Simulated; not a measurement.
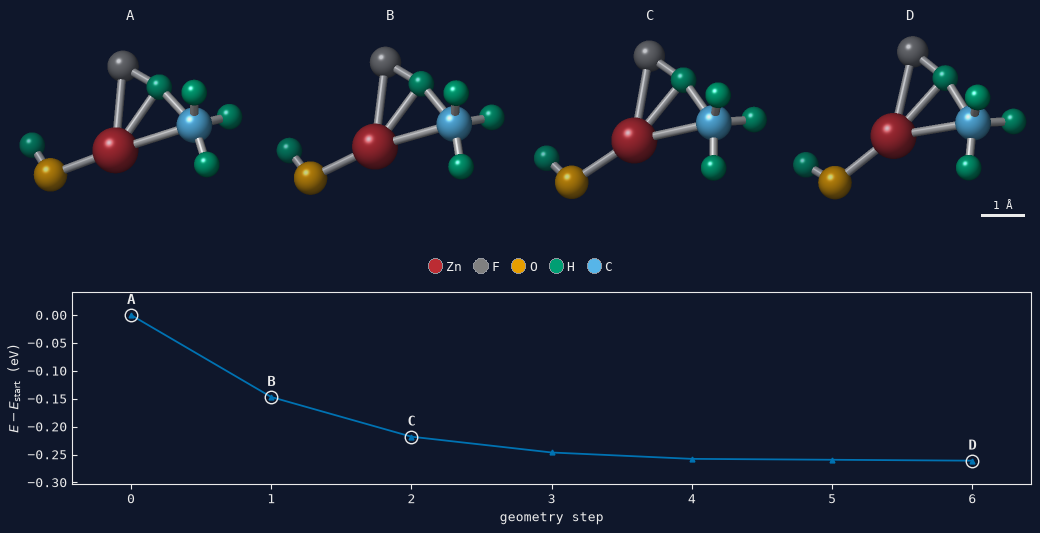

Frames of a constrained relaxation of CH₅FOZn, marked on the history of the run. Style: ball-and-stick. Shown at a tilt.

The reaction that was planned forms Zn1–C5, F2–H4 and breaks Zn1–F2, H4–C5 (atoms numbered from 1 in input order).

All numbers below come from RKS PBE0-D4/def2-SVP. (held fixed: the distance between atoms 1 (Zn) and 5 (C), the distance between atoms 2 (F) and 4 (H), the distance between atoms 1 (Zn) and 2 (F), the distance between atoms 4 (H) and 5 (C), counting from 1; force threshold 0.04 eV/Å; at most 150 steps)

Question: Describe the path.

Answer: The atom that moves furthest after the best rigid fit is an H atom (0.49 Å). By element the largest moves are H 0.49 Å, F 0.41 Å, Zn 0.37 Å, O 0.25 Å, C 0.07 Å. Among the contacts that change: O–Zn 1.738 → 1.781 Å, H–Zn 1.796 → 1.820 Å, C–H 1.094 → 1.107 Å, H–O 0.958 → 0.963 Å. Bond angles that change, for instance: F–Zn–O 105.6° → 134.1°, O–Zn–H 140.2° → 168.6°, O–Zn–C 177.0° → 148.7°. The energy falls by 0.261 eV in 6 geometry steps. The largest force component left free by the constraints goes from 0.93 to 0.022 eV/Å. From step 0 to 1: an H atom moves most (0.15 Å), energy −0.147 eV. From step 1 to 2: H atoms move most (0.20 Å), energy −0.071 eV. From step 2 to 6: an H atom moves most (0.16 Å), energy −0.043 eV.

Run time: the PBE0-D4/def2-SVP run behind this (9 atoms in its input) took 7.5 s of wall time on 8 threads of Arm Neoverse V2. Command: `dft run in.yaml --threads 8 --pin off --events-out ev --progress --plain --max-ram 19148MiB`. The host was shared with other jobs. The program was a development build.
